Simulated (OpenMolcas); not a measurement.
Run report: BClF (charge +1), single-point calculation

- system: BClF, charge +1
- method: HF/STO-3G, RHF (OpenMolcas 26.06)

The geometry is that of the parent species in another charge or spin state. The geometry comes from this level: GFN2-xTB.

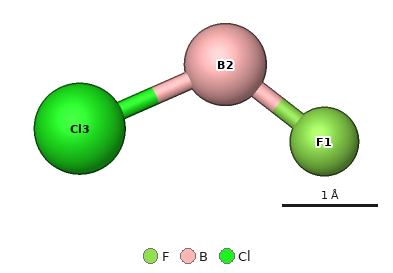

Figure 1. The structure as given in the input (ball-and-stick view, seen on its broad side; atoms are numbered from 1 in the order of the input). Bond lengths as drawn: B–Cl 1.70 Å and B–F 1.32 Å.

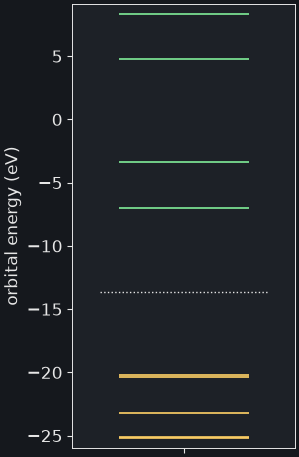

Figure 2. Orbital energies near the frontier; the dotted line parts filled from empty levels, and levels within 0.02 eV of each other stand side by side. Highest filled −20.22 eV, lowest empty −7.01 eV, 13.21 eV apart.

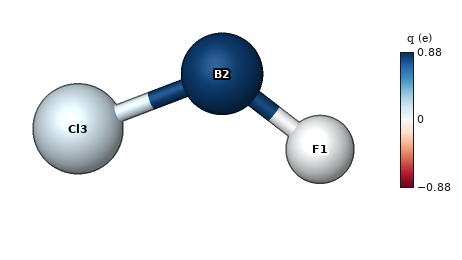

Figure 3. Mulliken charges, as the colour of each atom (ball-and-stick view, seen at a tilt; atoms are numbered from 1 in the order of the input). By element: F +0.02, B +0.83 and Cl +0.15 e.

The input and output of the run follow.

## The input
```
* BClF Hartree-Fock
&gateway
baslib=$CurrDir
coord
3
angstrom
F        0.525930       1.064250       0.395700
B       -0.391190       0.306940      -0.178100
Cl      -0.134740      -1.371190      -0.217610
basis=STO-3G
group=NoSym
&seward
&scf
charge=1
prorbitals=1 1
```

Launch command:
```bash
export MOLCAS_MEM=1860
pymolcas step1.input > step1.log
```

## What the program printed
```
--- Start Module: gateway ---

                                              &GATEWAY

                       available to each process: 1.9 GB of memory, 1 thread

 Basis Set     1 Label: F.STO-3G
 Basis set is read from library:.
 basistype.tbl is not found

 Basis Set     2 Label: B.STO-3G
 Basis set is read from library:.
 basistype.tbl is not found

 Basis Set     3 Label: CL.STO-3G
 Basis set is read from library:.
 basistype.tbl is not found

++    Symmetry information:
      ---------------------

                    Character Table for C1

                             E
                    a        1  x, y, xy, Rz, z, xz, Ry, yz, Rx, I
--

++    Basis set information:
      ----------------------

      Basis set label: F.STO-3G.........

      Electronic valence basis set:
      ------------------
      Associated Effective Charge   9.000000 au
      Associated Actual Charge      9.000000 au
      Nuclear Model: Point charge

      Shell  nPrim  nBasis  Cartesian Spherical Contaminant
         s       6       2        X
         p       3       1        X

      Basis set label: B.STO-3G.........

      Electronic valence basis set:
      ------------------
      Associated Effective Charge   5.000000 au
      Associated Actual Charge      5.000000 au
      Nuclear Model: Point charge

      Shell  nPrim  nBasis  Cartesian Spherical Contaminant
         s       6       2        X
         p       3       1        X

      Basis set label: CL.STO-3G.........

      Electronic valence basis set:
      ------------------
      Associated Effective Charge  17.000000 au
      Associated Actual Charge     17.000000 au
      Nuclear Model: Point charge

      Shell  nPrim  nBasis  Cartesian Spherical Contaminant
         s       9       3        X
         p       6       2        X
--

++    Molecular structure info:
      -------------------------

                    ************************************************
                    **** Cartesian Coordinates / bohr, angstrom ****
                    ************************************************

     Center  Label                x              y              z                     x              y              z
        1      F1               0.993864       2.011141       0.747765              0.525930       1.064250       0.395700
        2      B2              -0.739242       0.580033      -0.336560             -0.391190       0.306940      -0.178100
        3      CL3             -0.254622      -2.591174      -0.411223             -0.134740      -1.371190      -0.217610

                    ***************************************
                    *    InterNuclear Distances / bohr    *
                    ***************************************

               1 F1            2 B2            3 CL3
    1 F1       0.000000
    2 B2       2.495493        0.000000
    3 CL3      4.907471        3.208891        0.000000

                    *******************************************
                    *    InterNuclear Distances / angstrom    *
                    *******************************************

               1 F1            2 B2            3 CL3
    1 F1       0.000000
    2 B2       1.320558        0.000000
    3 CL3      2.596922        1.698072        0.000000
--

            Nuclear Potential Energy             75.69836786 au

--- Stop Module: gateway /rc=_RC_ALL_IS_WELL_ ---

--- Start Module: seward ---

                                              &SEWARD

                       available to each process: 1.9 GB of memory, 1 thread

               SEWARD will generate:
                  Multipole Moment integrals up to order  2
                  Kinetic Energy integrals
                  Nuclear Attraction integrals (point charge)
                  One-Electron Hamiltonian integrals
                  Velocity integrals
                  Orbital angular momentum around (  0.0283  -0.7082  -0.0597 )
                  Velocity quadrupole around (  0.0283  -0.7082  -0.0597 )
                  Two-Electron Repulsion integrals

                   Integrals are discarded if absolute value <: 1.00E-14
                   Integral cutoff threshold is set to       <: 1.00E-16

            Nuclear Potential Energy             75.69836786 au

      Basis set specifications :
      Symmetry species         a
      Basis functions           19

--- Stop Module: seward /rc=_RC_ALL_IS_WELL_ ---

--- Start Module: scf ---

                                                &SCF

                       available to each process: 1.9 GB of memory, 1 thread

++    Input section:
      --------------

      Header of the integral files:

      Cartesian coordinates in angstrom:
      -----------------------------------------------------
      No.  Label        X            Y            Z
      -----------------------------------------------------
       1   F1         0.52593000   1.06425000   0.39570000
       2   B2        -0.39119000   0.30694000  -0.17810000
       3   CL3       -0.13474000  -1.37119000  -0.21761000
      -----------------------------------------------------
      Nuclear repulsion energy =   75.69836786
--

++    Orbital specifications:
      -----------------------

      Symmetry species               1
                                     a
      Frozen orbitals                0
      Aufbau                        15
      Start temperature = 0.500
      End temperature   = 0.010
      Temperature Factor= 0.460
      Deleted orbitals               0
      Total number of orbitals      19
      Number of basis functions     19
--

      Molecular charge                           1.000

++    Optimization specifications:
      ----------------------------

      SCF Algorithm: Conventional
      Minimized density differences are used
      Number of density matrices in core                 5
      Maximum number of NDDO SCF iterations            400
      Maximum number of HF SCF iterations              400
      Threshold for SCF energy change             1.00E-09
      Threshold for density matrix                1.00E-04
      Threshold for Fock matrix                   1.50E-04
      Threshold for linear dependence             1.00E-09
      Threshold at which DIIS is turned on        1.50E-01
      Maximum depth in the DIIS procedure                5
      Maximum depth in the BFGS Hessian update          30
      Threshold at which QNR/C2DIIS is turned on  7.50E-02
      Threshold for Norm(delta) (QNR/C2DIIS)      1.00E-03
      All orbitals punched on: SCFORB
--

      Input vectors read from INPORB
      Orbital file label: *Guess orbitals

++ Convergence information
                                   SCF        iterations: Energy and convergence statistics

Iter     Tot. SCF        One-elec.       Two-elec.     Energy      Max Dij or  Max Fij      DNorm      TNorm      AccCon     Time
         Energy          Energy          Energy        Change      Delta Norm                                                in Sec.
   1  -572.833811221  -933.474313845   284.942134762   0.00E+00    6.68E-02*   5.60E-01*    9.00E+00   8.76E+01   None         0.
   2  -575.700762672  -941.323746655   289.924616121  -2.87E+00*   4.22E-01*   1.53E-01*    3.79E+00   8.85E+01   EDIIS        0.
   3  -576.161664716  -937.371667800   285.511635223  -4.61E-01*   1.60E-01*   8.48E-02*    2.23E+00   8.78E+01   EDIIS        0.
   4  -576.630220797  -941.232565529   288.903976870  -4.69E-01*   2.84E-01*   8.06E-02*    1.22E+00   8.84E+01   EDIIS        0.
   5  -576.693666427  -938.742996889   286.350962599  -6.34E-02*   1.50E-01*   6.73E-02*    5.69E-01   8.80E+01   EDIIS        0.
   6  -576.709871988  -939.975522205   287.567282356  -1.62E-02*   6.60E-02*   3.49E-02*    2.22E-01   8.82E+01   EDIIS        0.
   7  -576.714222085  -939.329475131   286.916885183  -4.35E-03*   4.38E-02*   1.86E-02*    7.95E-02   8.81E+01   EDIIS        0.

       Fermi aufbau procedure completed!
      nOcc=   15

   8  -576.715324086  -939.649130378   287.235438430  -1.10E-03*   2.90E-03*   6.52E-03*    1.40E-02   8.81E+01   c2DIIS       0.
   9  -576.715748432  -939.537374795   287.123258501  -4.24E-04*   1.43E-03*   6.07E-04*    1.41E-03   8.81E+01   QNRc2DIIS    0.
  10  -576.715753701  -939.535598351   287.121476787  -5.27E-06*   1.46E-03*   3.61E-04*    4.51E-04   8.81E+01   QNRc2DIIS    0.
  11  -576.715755462  -939.535652971   287.121529647  -1.76E-06*   6.44E-05    5.58E-05     2.52E-04   8.81E+01   QNRc2DIIS    0.
  12  -576.715755478  -939.535218836   287.121095496  -1.60E-08*   1.07E-04    2.59E-05     3.29E-05   8.81E+01   QNRc2DIIS    0.
  13  -576.715755487  -939.535155589   287.121032240  -8.83E-09*   1.16E-05    3.17E-06     1.43E-04   8.81E+01   QNRc2DIIS    0.
  14  -576.715755487  -939.535158342   287.121034993  -1.89E-10    8.51E-06    2.18E-06     1.09E-03   8.81E+01   QNRc2DIIS    0.

       Convergence after  14 Iterations
--

 *****************************************************************************************************************************
 *                                             SCF/KS-DFT Program, Final results                                             *
 *                                                       Final Results                                                       *
 *****************************************************************************************************************************

::    Total SCF energy                               -576.7157554867
      One-electron energy                            -939.5351583415
      Two-electron energy                             287.1210349925
      Nuclear repulsion energy                         75.6983678623
      Kinetic energy (interpolated)                   565.6795742605
      Virial theorem                                    1.0195095982
      Total spin, S(S+1)                                0.0000000000
      Total spin, S                                     0.0000000000
      Max non-diagonal density matrix element           0.0000094750
      Max non-diagonal Fock matrix element              0.0000014830

      All orbitals with orbital energies smaller than  E(LUMO)+0.5 are printed

++    Molecular orbitals:
      -------------------

      Title: SCF orbitals

      Molecular orbitals for symmetry species 1: a

          Orbital            1         2         3         4         5         6         7         8         9        10
          Energy         -104.1391  -26.4619  -10.8015   -8.2457   -8.2393   -8.2392   -8.0024   -1.9210   -1.3878   -1.0154
          Occ. No.          2.0000    2.0000    2.0000    2.0000    2.0000    2.0000    2.0000    2.0000    2.0000    2.0000

          Orbital           11        12        13        14        15        16        17        18
          Energy           -0.9251   -0.9236   -0.8525   -0.7491   -0.7430   -0.2576   -0.1251    0.1767
          Occ. No.          2.0000    2.0000    2.0000    2.0000    2.0000    0.0000    0.0000    0.0000

--

++    Molecular charges:
      ------------------

      Mulliken charges per centre and basis function type
      ---------------------------------------------------

                F1      B2      CL3
      1s       3.9433  2.8234  5.9696
      2px      1.5566  0.3703  3.7808
      2pz      1.7090  0.3829  3.8437
      2py      1.7757  0.5885  3.2564
      Total    8.9845  4.1651 16.8504

      N-E      0.0155  0.8349  0.1496

      Total electronic charge=   30.000000

      Total            charge=    1.000000
--

++    Molecular properties:
      ---------------------

      Charge (e):
                      =    1.0000
      Dipole Moment (debye):
      Origin of the operator (angstrom)=    0.0150   -0.3748   -0.0316
                   X= -2.3893E+00               Y=  3.1644E+00               Z= -9.5130E-01           Total=  4.0776E+00
      Center of Charge (angstrom)
                     X=   -0.48245118               Y=    0.28405342               Z=   -0.22964616
      Quadrupole Moment (debye*angstrom):
      Origin of the operator (angstrom)=    0.0150   -0.3748   -0.0316
                  XX= -1.7305E+01              XY= -2.3644E+00              XZ=  3.5971E-01              YY= -1.5359E+01
                  YZ= -9.4694E-01              ZZ= -1.8345E+01
      In traceless form (debye*angstrom)
                  XX= -4.5331E-01              XY= -3.5466E+00              XZ=  5.3957E-01              YY=  2.4659E+00
                  YZ= -1.4204E+00              ZZ= -2.0126E+00
--

--- Stop Module: scf /rc=_RC_ALL_IS_WELL_ ---

.##################.
.# Happy landing! #.
.##################.

    Timing: Wall=1.15 User=0.91 System=0.23
```

## Summary

```csv
quantity,value
outcome,converged
total energy,−576.715755 hartree
basis functions,19
HOMO,−20.22 eV
LUMO,−7.01 eV
hardware,"1 thread of Arm Neoverse V2, 24 GiB of memory available, shared host"
wall time,1.3 s
peak memory,0.37 GiB
```
